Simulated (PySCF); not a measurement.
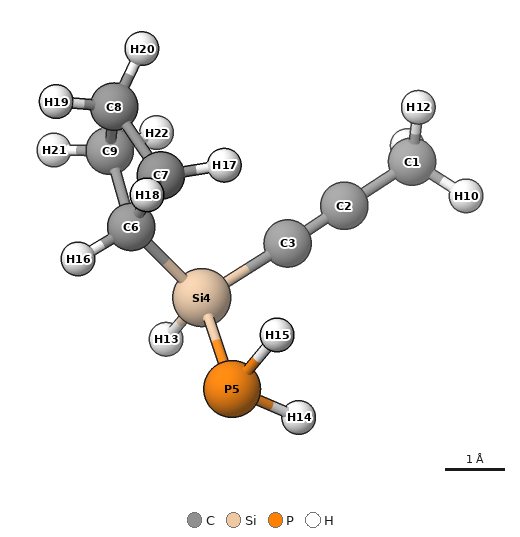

Fig. 1: The structure (ball-and-stick view, seen at a tilt; atoms are numbered from 1 in the order of the input).

**NMR shielding calculation of C₇H₁₃PSi**

The run: NMR shielding calculation of C₇H₁₃PSi. Method and program: GIAO PBE0/pcSseg-1 NMR shielding, non-relativistic, IEF-PCM tetrahydrofuran (PySCF 2.14.0).

The geometry comes from this level: PBE0-D3(BJ)/def2-SVP. It belongs to a series of runs on one base structure; here: solvent tetrahydrofuran. Figures and captions count atoms from 1; the log counts them from 0 in places.

### The program's output
```
coarse grid: 18912 points
cycle   1  E = -904.5925838102  dE =  8.050e-01  |g| = 4.654e-01  |ddm| = 4.404e+00
cycle   2  E = -904.5757882275  dE =  1.680e-02  |g| = 5.363e-01  |ddm| = 1.066e+00
cycle   3  E = -904.6480997139  dE = -7.231e-02  |g| = 1.188e-01  |ddm| = 5.813e-01
cycle   4  E = -904.6509541275  dE = -2.854e-03  |g| = 5.449e-02  |ddm| = 1.260e-01
cycle   5  E = -904.6516625711  dE = -7.084e-04  |g| = 1.383e-02  |ddm| = 4.850e-02
cycle   6  E = -904.6517082399  dE = -4.567e-05  |g| = 3.087e-03  |ddm| = 1.590e-02
cycle   7  E = -904.6517106566  dE = -2.417e-06  |g| = 6.566e-04  |ddm| = 4.176e-03
final grid: 172144 points
cycle   8  E = -904.7082070829  dE = -3.883e-05  |g| = 8.442e-03  |ddm| = 4.434e-02
cycle   9  E = -904.7081978765  dE =  9.206e-06  |g| = 1.042e-02  |ddm| = 1.813e-02
cycle  10  E = -904.7082259404  dE = -2.806e-05  |g| = 8.975e-04  |ddm| = 9.800e-03
cycle  11  E = -904.7082261093  dE = -1.690e-07  |g| = 3.648e-04  |ddm| = 1.113e-03
cycle  12  E = -904.7082261366  dE = -2.724e-08  |g| = 1.538e-04  |ddm| = 3.572e-04
cycle  13  E = -904.7082261425  dE = -5.945e-09  |g| = 2.434e-05  |ddm| = 1.357e-04
cycle  14  E = -904.7082261427  dE = -1.412e-10  |g| = 7.303e-06  |ddm| = 3.236e-05
```

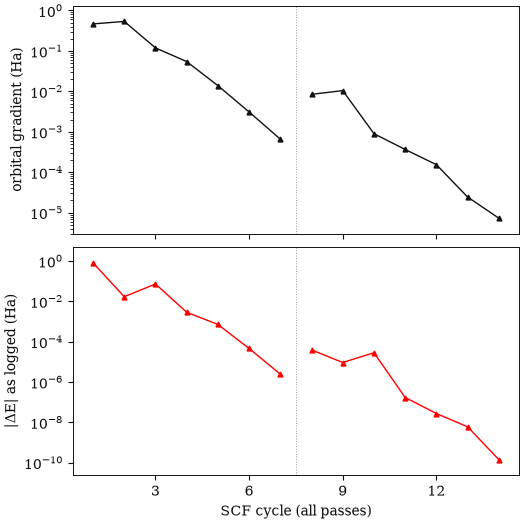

Fig. 2: Convergence of the self-consistent field: orbital gradient and size of the energy change against the SCF cycle. The dotted line marks the change from a coarse to the final integration grid. The first 7 cycles use a coarse grid, the final grid takes over at cycle 8, and the field converges after 14 cycles in all.

```
converged SCF energy = -904.7082261427

GIAO shielding tensors (ppm)
atom      isotropic    diamagn.    paramagn.     s11        s22        s33       span
  0 C      179.133     251.287     -72.154    169.687    169.840    197.873     28.186
  1 C       64.923     274.940    -210.017    -32.502    -26.466    253.736    286.238
  2 C      102.369     259.481    -157.112     14.420     21.495    271.192    256.772
  3 Si     391.977     883.263    -491.286    356.000    389.082    430.848     74.848
  4 P      589.781     968.246    -378.465    550.412    582.973    635.958     85.546
  5 C      162.648     256.020     -93.373    147.122    164.817    176.004     28.882
  6 C      159.979     249.057     -89.078    143.065    159.984    176.889     33.824
  7 C      159.665     252.734     -93.069    143.848    163.123    172.024     28.176
  8 C      158.606     249.697     -91.091    141.369    158.407    176.041     34.671
  9 H       29.057      25.360       3.697     23.929     27.243     35.999     12.070
 10 H       29.073      26.235       2.839     24.097     27.022     36.102     12.005
 11 H       29.046      30.414      -1.369     23.821     27.658     35.659     11.838
 12 H       26.836      29.529      -2.693     23.792     24.630     32.086      8.294
 13 H       29.417      29.415       0.002     24.314     26.575     37.363     13.049
 14 H       29.455      31.336      -1.880     24.858     28.265     35.243     10.385
 15 H       29.320      32.602      -3.282     25.802     29.007     33.151      7.349
 16 H       29.208      33.439      -4.231     26.352     29.661     31.611      5.259
 17 H       29.510      31.447      -1.937     25.180     27.552     35.798     10.617
 18 H       28.976      30.374      -1.398     26.036     26.423     34.469      8.433
 19 H       29.393      30.556      -1.163     25.281     26.301     36.596     11.314
 20 H       29.390      30.649      -1.259     25.509     26.290     36.370     10.861
 21 H       29.059      32.735      -3.676     25.540     29.524     32.114      6.573
```

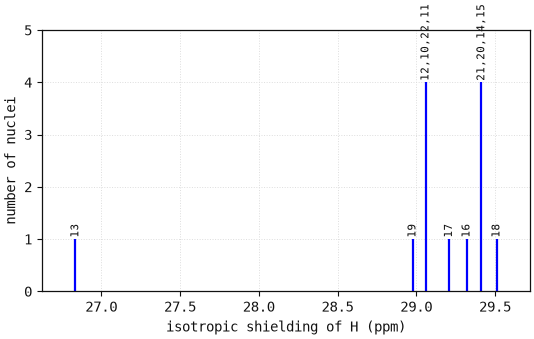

Fig. 3: Isotropic shieldings of the hydrogen nuclei in this fixed geometry, labelled by atom number; shielding grows to the right, so chemical shift grows to the left. The least shielded is H13 (26.8 ppm), the most shielded H18 (29.5 ppm).

This output came from the following input.

### Input
```
{"job": {"kind": "nmr", "xc": "PBE0", "basis": "pcSseg-1", "solvent": "tetrahydrofuran", "pop": false}, "charge": 0, "multiplicity": 1}
C      3.422236     1.246576    -1.039571
C      2.372229     0.313483    -0.675957
C      1.496744    -0.479188    -0.368463
Si     0.150520    -1.626592     0.102989
P      0.390961    -2.422080     2.214577
C     -1.486060    -0.703377     0.024263
C     -1.635122     0.590863     0.865729
C     -2.399852     1.226727    -0.309272
C     -1.824673     0.138103    -1.233661
H      4.339078     1.054080    -0.460392
H      3.673631     1.161954    -2.108460
H      3.112769     2.285574    -0.846470
H      0.167593    -2.800511    -0.823250
H      1.785641    -2.696364     2.067758
H      0.614629    -1.117763     2.755953
H     -2.304140    -1.407706     0.252020
H     -0.661959     1.082644     1.029488
H     -2.148606     0.508121     1.835512
H     -3.488767     1.118228    -0.187418
H     -2.180723     2.277424    -0.554432
H     -2.496075    -0.316505    -1.977519
H     -0.914145     0.481074    -1.750875
```

The first line tells a small driver script what to run in PySCF; the rest is the geometry in Å.

Run as:
```bash
OMP_NUM_THREADS=1 python <driver script> task.json out
```

### Results in brief

| quantity | value |
| --- | --- |
| outcome | converged |
| total energy | −904.708226 hartree |
| HOMO | −7.13 eV |
| LUMO | −0.01 eV |
| dipole moment | 3.10 D |
| isotropic shielding, C | 64.9 to 179.1 ppm |
| isotropic shielding, Si | 392.0 ppm |
| isotropic shielding, P | 589.8 ppm |
| isotropic shielding, H | 26.8 to 29.5 ppm |
| hardware | 1 CPU thread, shared host |
| wall time | 2.1 min |
| peak memory | 1.3 GiB |

Hardware used: one thread of Intel Xeon at 2.5 GHz. The machine was shared with other jobs.
